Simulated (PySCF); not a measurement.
# Property calculation of Si₂H₄Cl₂O

- system: Si₂H₄Cl₂O
- method: HF/def2-SVP, RHF (PySCF 2.14.0)

The geometry comes from this level: PBE0-D4/def2-TZVP.

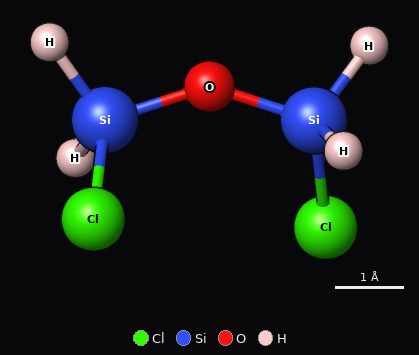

Fig. 1: The structure as given in the input (ball-and-stick view, seen on its broad side).

### Input file (run.py)
```python
import numpy
from pyscf import gto, scf, lo

mol = gto.M(
    atom='''
Cl    -1.749600     1.875000     0.527500
Si    -0.055000     0.956000     1.221400
O      0.171300    -0.451700     0.434800
Si     0.147900    -1.169200    -1.026700
Cl     1.077500     0.029400    -2.404200
H      1.081800     1.866900     0.979500
H     -0.246000     0.652600     2.652400
H      0.904400    -2.431700    -0.926500
H     -1.243900    -1.373800    -1.475300
''',
    verbose=4,
    spin=0,
    basis='def2-svp',
    max_memory=1860,
)

hf = mol.RHF()
hf.conv_tol = 1e-08
hf.kernel()

etot = hf.e_tot
print(f'total energy: {etot:.8f} hartree')
hf.analyze()
quad = hf.quad_moment()
occ = hf.mo_coeff[:, hf.mo_occ > 0]
iaos = lo.vec_lowdin(lo.iao.iao(mol, occ), hf.get_ovlp())
c = iaos.T @ hf.get_ovlp() @ occ
pop_iao, q_iao = scf.hf.mulliken_pop(lo.iao.reference_mol(mol), (c * hf.mo_occ[hf.mo_occ > 0]) @ c.T, numpy.eye(c.shape[0]), verbose=0)
print('IAO charges', numpy.round(q_iao, 4))
```

Run as:
```bash
OMP_NUM_THREADS=1 python run.py
```

### What the program printed
```
PySCF version 2.14.0

[INPUT] num. atoms = 9
[INPUT] num. electrons = 74
[INPUT] charge = 0
[INPUT] spin (= nelec alpha-beta = 2S) = 0
[INPUT] symmetry False subgroup None
[INPUT] Mole.unit = angstrom
[INPUT] Symbol           X                Y                Z      unit          X                Y                Z       unit  Magmom
[INPUT]  1 Cl    -1.749600000000   1.875000000000   0.527500000000 AA   -3.306264827539   3.543236483559   0.996830530708 Bohr   0.0
[INPUT]  2 Si    -0.055000000000   0.956000000000   1.221400000000 AA   -0.103934936851   1.806578175084   2.308111488544 Bohr   0.0
[INPUT]  3 O      0.171300000000  -0.451700000000   0.434800000000 AA    0.323710085138  -0.853589290466   0.821652918961 Bohr   0.0
[INPUT]  4 Si     0.147900000000  -1.169200000000  -1.026700000000 AA    0.279490493823  -2.209467784841  -1.940181812091 Bohr   0.0
[INPUT]  5 Cl     1.077500000000   0.029400000000  -2.404200000000 AA    2.036179899219   0.055557948062  -4.543279548679 Bohr   0.0
[INPUT]  6 H      1.081800000000   1.866900000000   0.979500000000 AA    2.044305721554   3.527929701951   1.850986739011 Bohr   0.0
[INPUT]  7 H     -0.246000000000   0.652600000000   2.652400000000 AA   -0.464872626643   1.233235268891   5.012309572796 Bohr   0.0
[INPUT]  8 H      0.904400000000  -2.431700000000  -0.926500000000 AA    1.709068307057  -4.595247017105  -1.750831254410 Bohr   0.0
[INPUT]  9 H     -1.243900000000  -1.373800000000  -1.475300000000 AA   -2.350630326346  -2.596105749927  -2.787912951571 Bohr   0.0

nuclear repulsion = 431.307688240996
number of shells = 50
number of NR pGTOs = 196
number of NR cGTOs = 106
basis = def2-svp
ecp = {}

******** <class 'pyscf.scf.hf.RHF'> ********
method = RHF
initial guess = minao
damping factor = 0
level_shift factor = 0
DIIS = <class 'pyscf.scf.diis.CDIIS'>
diis_start_cycle = 1
diis_space = 8
diis_damp = 0
SCF conv_tol = 1e-08
SCF conv_tol_grad = None
SCF max_cycles = 50
direct_scf = True
direct_scf_tol = 1e-13
Set gradient conv threshold to 0.0001
Initial guess from minao.
init E= -1574.00532868118
  HOMO = -0.360032308071903  LUMO = 0.0693470561191241  gap/eV = 11.68401
cycle= 1 E= -1573.6266571247  delta_E= 0.379  |g|= 0.593  |ddm|=  2.8
  HOMO = -0.445305602420782  LUMO = 0.127003823691271  gap/eV = 15.57333
cycle= 2 E= -1573.70258513266  delta_E= -0.0759  |g|= 0.309  |ddm|= 0.784
  HOMO = -0.450792210075513  LUMO = 0.142649991931525  gap/eV = 16.14838
cycle= 3 E= -1573.72219784994  delta_E= -0.0196  |g|= 0.0583  |ddm|= 0.259
  HOMO = -0.449521265052582  LUMO = 0.152460929323441  gap/eV = 16.38077
cycle= 4 E= -1573.72316094227  delta_E= -0.000963  |g|= 0.0164  |ddm|= 0.0817
  HOMO = -0.449748450973134  LUMO = 0.150759285526444  gap/eV = 16.34065
cycle= 5 E= -1573.72325545676  delta_E= -9.45e-05  |g|= 0.00232  |ddm|= 0.025
  HOMO = -0.450038217098683  LUMO = 0.150529036100576  gap/eV = 16.34227
cycle= 6 E= -1573.72325911324  delta_E= -3.66e-06  |g|= 0.000612  |ddm|= 0.00548
  HOMO = -0.450025650640095  LUMO = 0.150563056338159  gap/eV = 16.34285
cycle= 7 E= -1573.72325942314  delta_E= -3.1e-07  |g|= 0.000136  |ddm|= 0.00165
  HOMO = -0.450033234865525  LUMO = 0.150567434728007  gap/eV = 16.34318
cycle= 8 E= -1573.72325943762  delta_E= -1.45e-08  |g|= 2.68e-05  |ddm|= 0.000387
  HOMO = -0.450031412281172  LUMO = 0.150567848924605  gap/eV = 16.34314
cycle= 9 E= -1573.72325943807  delta_E= -4.55e-10  |g|= 4.16e-06  |ddm|= 6.61e-05
  HOMO = -0.450031895044076  LUMO = 0.150567478048803  gap/eV = 16.34314
```

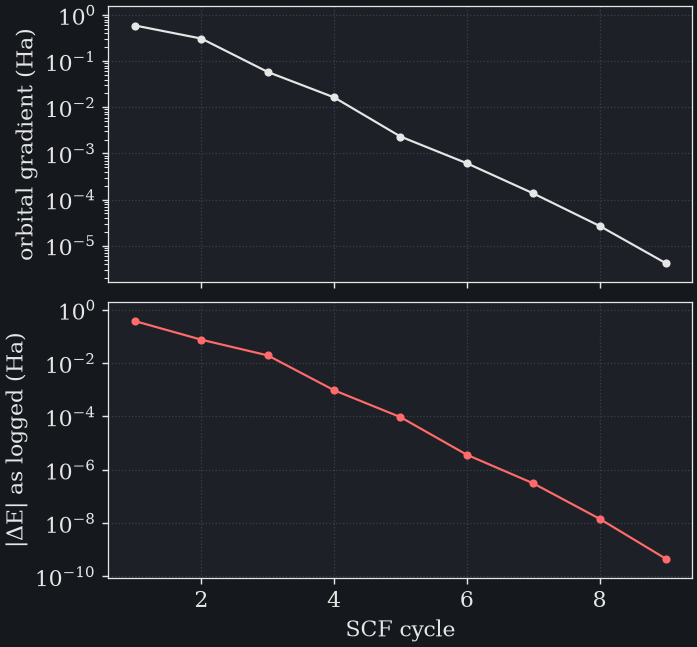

Fig. 2: Convergence of the self-consistent field: orbital gradient and size of the energy change against the SCF cycle. The residual falls at every step.

```
Extra cycle  E= -1573.72325943808  delta_E= -7.05e-12  |g|= 1.43e-06  |ddm|= 8.12e-06
converged SCF energy = -1573.72325943808
total energy: -1573.72325944 hartree
**** SCF Summaries ****
Total Energy =                       -1573.723259438078003
Nuclear Repulsion Energy =             431.307688240995731
One-electron Energy =                -3037.613559988002635
Two-electron Energy =                 1032.582612308928901
Two-electron Coulomb Energy =         1138.348056518844942
DFT Exchange-Correlation Energy =     -105.765444209916041
HOMO-LUMO gap [eV] =                    16.343141384600315
**** MO energy ****
MO #1   energy= -104.791165813149  occ= 2
MO #2   energy= -104.791126028735  occ= 2
MO #3   energy= -68.8374098905087  occ= 2
MO #4   energy= -68.8373610792603  occ= 2
MO #5   energy= -20.579170620505   occ= 2
MO #6   energy= -10.5560746547024  occ= 2
MO #7   energy= -10.5560366496271  occ= 2
MO #8   energy= -8.0305614537726   occ= 2
MO #9   energy= -8.03052347967977  occ= 2
MO #10  energy= -8.02810985147495  occ= 2
MO #11  energy= -8.02807214416437  occ= 2
MO #12  energy= -8.02800544664404  occ= 2
MO #13  energy= -8.02796793628946  occ= 2
MO #14  energy= -6.20003306339136  occ= 2
MO #15  energy= -6.20001335928654  occ= 2
MO #16  energy= -4.31212967099729  occ= 2
MO #17  energy= -4.3121020829437   occ= 2
MO #18  energy= -4.31085979746908  occ= 2
MO #19  energy= -4.31081530079939  occ= 2
MO #20  energy= -4.30955056902005  occ= 2
MO #21  energy= -4.30953341459509  occ= 2
MO #22  energy= -1.35547223770448  occ= 2
MO #23  energy= -1.10248316742882  occ= 2
MO #24  energy= -1.10037560654806  occ= 2
MO #25  energy= -0.811072370031491 occ= 2
MO #26  energy= -0.686432100941957 occ= 2
MO #27  energy= -0.626566202828416 occ= 2
MO #28  energy= -0.622361664080763 occ= 2
MO #29  energy= -0.614433639579362 occ= 2
MO #30  energy= -0.534261166322886 occ= 2
MO #31  energy= -0.532093182261788 occ= 2
MO #32  energy= -0.505898428311356 occ= 2
MO #33  energy= -0.498306952343972 occ= 2
MO #34  energy= -0.476151177116832 occ= 2
MO #35  energy= -0.46938392827137  occ= 2
MO #36  energy= -0.45222822451935  occ= 2
MO #37  energy= -0.450031895044076 occ= 2
MO #38  energy= 0.150567478048803  occ= 0
MO #39  energy= 0.173395305726105  occ= 0
MO #40  energy= 0.174867053965206  occ= 0
MO #41  energy= 0.189460613294662  occ= 0
MO #42  energy= 0.215606596615374  occ= 0
MO #43  energy= 0.222684957054357  occ= 0
MO #44  energy= 0.244062707747746  occ= 0
MO #45  energy= 0.260821760288469  occ= 0
MO #46  energy= 0.28525150128548   occ= 0
MO #47  energy= 0.376664670860613  occ= 0
MO #48  energy= 0.444557970159026  occ= 0
MO #49  energy= 0.444687387584167  occ= 0
MO #50  energy= 0.487652975687646  occ= 0
MO #51  energy= 0.489386956236006  occ= 0
MO #52  energy= 0.545538008389854  occ= 0
MO #53  energy= 0.563684935942284  occ= 0
MO #54  energy= 0.590506368790156  occ= 0
MO #55  energy= 0.604779323110468  occ= 0
MO #56  energy= 0.616718913621875  occ= 0
MO #57  energy= 0.703207822207801  occ= 0
MO #58  energy= 0.715334952226701  occ= 0
MO #59  energy= 0.721186274900992  occ= 0
MO #60  energy= 0.727173920428325  occ= 0
MO #61  energy= 0.778288212197616  occ= 0
MO #62  energy= 0.782221631187904  occ= 0
MO #63  energy= 0.799853195629136  occ= 0
MO #64  energy= 0.908503158555911  occ= 0
MO #65  energy= 0.920693274217755  occ= 0
MO #66  energy= 1.00749458668159   occ= 0
MO #67  energy= 1.01199466391678   occ= 0
MO #68  energy= 1.01397769898293   occ= 0
MO #69  energy= 1.03518048023359   occ= 0
MO #70  energy= 1.05991882637167   occ= 0
MO #71  energy= 1.06312434186681   occ= 0
MO #72  energy= 1.07138086117776   occ= 0
MO #73  energy= 1.08463502803691   occ= 0
MO #74  energy= 1.1293129203578    occ= 0
MO #75  energy= 1.15254344271062   occ= 0
MO #76  energy= 1.16602737514109   occ= 0
MO #77  energy= 1.20909593830952   occ= 0
MO #78  energy= 1.22358024172592   occ= 0
MO #79  energy= 1.23629030132201   occ= 0
MO #80  energy= 1.23691818335965   occ= 0
MO #81  energy= 1.24052311050059   occ= 0
MO #82  energy= 1.28997046002503   occ= 0
MO #83  energy= 1.29485511889011   occ= 0
MO #84  energy= 1.42164207632744   occ= 0
MO #85  energy= 1.44576465009238   occ= 0
MO #86  energy= 1.53733777001857   occ= 0
MO #87  energy= 1.57426224803996   occ= 0
MO #88  energy= 1.6844844298973    occ= 0
MO #89  energy= 1.68558540581138   occ= 0
MO #90  energy= 1.75343429767884   occ= 0
MO #91  energy= 1.78764689738745   occ= 0
MO #92  energy= 1.87112642563479   occ= 0
MO #93  energy= 1.88849011601811   occ= 0
MO #94  energy= 1.89772988809312   occ= 0
MO #95  energy= 1.93746429888837   occ= 0
MO #96  energy= 1.98628031749554   occ= 0
MO #97  energy= 2.03184613022814   occ= 0
MO #98  energy= 2.32520932502852   occ= 0
MO #99  energy= 2.325366691969     occ= 0
MO #100 energy= 2.47094657697525   occ= 0
MO #101 energy= 2.48570377494456   occ= 0
MO #102 energy= 2.98899028521108   occ= 0
MO #103 energy= 3.00382148394407   occ= 0
MO #104 energy= 3.1016570519681    occ= 0
MO #105 energy= 3.38010231292653   occ= 0
MO #106 energy= 3.54193441725375   occ= 0
 ** Mulliken pop on meta-lowdin orthogonal AOs  **
 ** Mulliken pop  **
pop of  0 Cl 1s           2.00000
pop of  0 Cl 2s           1.99998
pop of  0 Cl 3s           1.84678
pop of  0 Cl 4s           0.00149
pop of  0 Cl 2px          1.99999
pop of  0 Cl 2py          2.00000
pop of  0 Cl 2pz          2.00000
pop of  0 Cl 3px          1.70131
pop of  0 Cl 3py          1.86372
pop of  0 Cl 3pz          1.89600
pop of  0 Cl 4px          0.00080
pop of  0 Cl 4py          0.00047
pop of  0 Cl 4pz          0.00082
pop of  0 Cl 3dxy         0.00530
pop of  0 Cl 3dyz         0.00126
pop of  0 Cl 3dz^2        0.00180
pop of  0 Cl 3dxz         0.00369
pop of  0 Cl 3dx2-y2      0.00334
pop of  1 Si 1s           1.99999
pop of  1 Si 2s           1.99991
pop of  1 Si 3s           0.93599
pop of  1 Si 4s           0.00836
pop of  1 Si 2px          1.99999
pop of  1 Si 2py          1.99998
pop of  1 Si 2pz          1.99999
pop of  1 Si 3px          0.63444
pop of  1 Si 3py          0.54050
pop of  1 Si 3pz          0.70722
pop of  1 Si 4px          0.01490
pop of  1 Si 4py          0.01320
pop of  1 Si 4pz          0.01210
pop of  1 Si 3dxy         0.01907
pop of  1 Si 3dyz         0.01056
pop of  1 Si 3dz^2        0.01795
pop of  1 Si 3dxz         0.00822
pop of  1 Si 3dx2-y2      0.01003
pop of  2 O 1s            1.99998
pop of  2 O 2s            1.59442
pop of  2 O 3s            0.00220
pop of  2 O 2px           1.85427
pop of  2 O 2py           1.71957
pop of  2 O 2pz           1.70454
pop of  2 O 3px           0.00664
pop of  2 O 3py           0.00427
pop of  2 O 3pz           0.00393
pop of  2 O 3dxy          0.00041
pop of  2 O 3dyz          0.00127
pop of  2 O 3dz^2         0.00140
pop of  2 O 3dxz          0.00026
pop of  2 O 3dx2-y2       0.00093
pop of  3 Si 1s           1.99999
pop of  3 Si 2s           1.99991
pop of  3 Si 3s           0.93597
pop of  3 Si 4s           0.00836
pop of  3 Si 2px          1.99999
pop of  3 Si 2py          1.99998
pop of  3 Si 2pz          1.99997
pop of  3 Si 3px          0.77046
pop of  3 Si 3py          0.65092
pop of  3 Si 3pz          0.46076
pop of  3 Si 4px          0.01483
pop of  3 Si 4py          0.01241
pop of  3 Si 4pz          0.01296
pop of  3 Si 3dxy         0.01217
pop of  3 Si 3dyz         0.01399
pop of  3 Si 3dz^2        0.01427
pop of  3 Si 3dxz         0.01331
pop of  3 Si 3dx2-y2      0.01209
pop of  4 Cl 1s           2.00000
pop of  4 Cl 2s           1.99998
pop of  4 Cl 3s           1.84682
pop of  4 Cl 4s           0.00149
pop of  4 Cl 2px          2.00000
pop of  4 Cl 2py          1.99999
pop of  4 Cl 2pz          1.99999
pop of  4 Cl 3px          1.87168
pop of  4 Cl 3py          1.81455
pop of  4 Cl 3pz          1.77484
pop of  4 Cl 4px          0.00087
pop of  4 Cl 4py          0.00081
pop of  4 Cl 4pz          0.00041
pop of  4 Cl 3dxy         0.00288
pop of  4 Cl 3dyz         0.00541
pop of  4 Cl 3dz^2        0.00208
pop of  4 Cl 3dxz         0.00373
pop of  4 Cl 3dx2-y2      0.00128
pop of  5 H 1s            1.13882
pop of  5 H 2s            0.00383
pop of  5 H 2px           0.00347
pop of  5 H 2py           0.00226
pop of  5 H 2pz           0.00037
pop of  6 H 1s            1.13526
pop of  6 H 2s            0.00378
pop of  6 H 2px           0.00026
pop of  6 H 2py           0.00043
pop of  6 H 2pz           0.00530
pop of  7 H 1s            1.13527
pop of  7 H 2s            0.00378
pop of  7 H 2px           0.00179
pop of  7 H 2py           0.00403
pop of  7 H 2pz           0.00016
pop of  8 H 1s            1.13884
pop of  8 H 2s            0.00383
pop of  8 H 2px           0.00529
pop of  8 H 2py           0.00017
pop of  8 H 2pz           0.00063
 ** Mulliken atomic charges  **
charge of    0Cl =     -0.32675
charge of    1Si =      1.06759
charge of    2O =     -0.89408
charge of    3Si =      1.06764
charge of    4Cl =     -0.32682
charge of    5H =     -0.14874
charge of    6H =     -0.14503
charge of    7H =     -0.14504
charge of    8H =     -0.14876
Dipole moment(X, Y, Z, Debye):  0.39369, -1.09249,  1.06999
Traceless quadrupole moment (Debye*A):

IAO charges [-0.3542  1.1965 -0.9543  1.1966 -0.3543 -0.185  -0.1801 -0.1801 -0.1851]
```

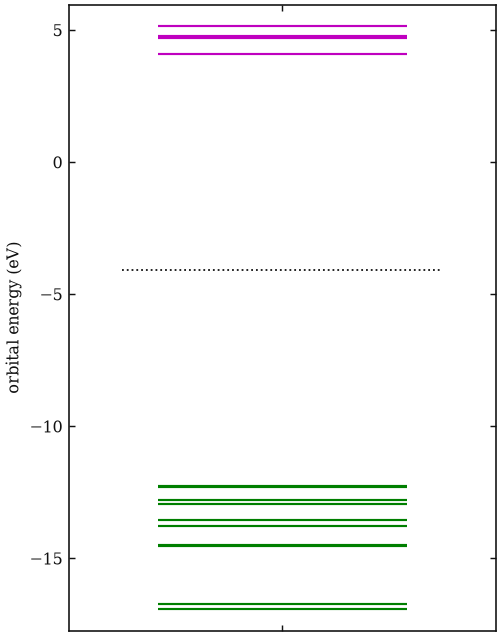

Fig. 3: Orbital energies near the frontier; the dotted line parts filled from empty levels, and levels within 0.02 eV of each other stand side by side. Highest filled −12.25 eV, lowest empty 4.10 eV, 16.35 eV apart.

### Results in brief

```json
{"quantity": "outcome", "value": "converged"}
{"quantity": "total energy", "value": "−1573.723259 hartree"}
{"quantity": "basis functions", "value": "106"}
{"quantity": "HOMO", "value": "−12.25 eV"}
{"quantity": "LUMO", "value": "4.10 eV"}
{"quantity": "dipole moment", "value": "1.58 D"}
{"quantity": "hardware", "value": "1 thread of Arm Neoverse V1, 24 GiB of memory available, shared host"}
{"quantity": "wall time", "value": "2.7 s"}
{"quantity": "peak memory", "value": "0.24 GiB"}
```
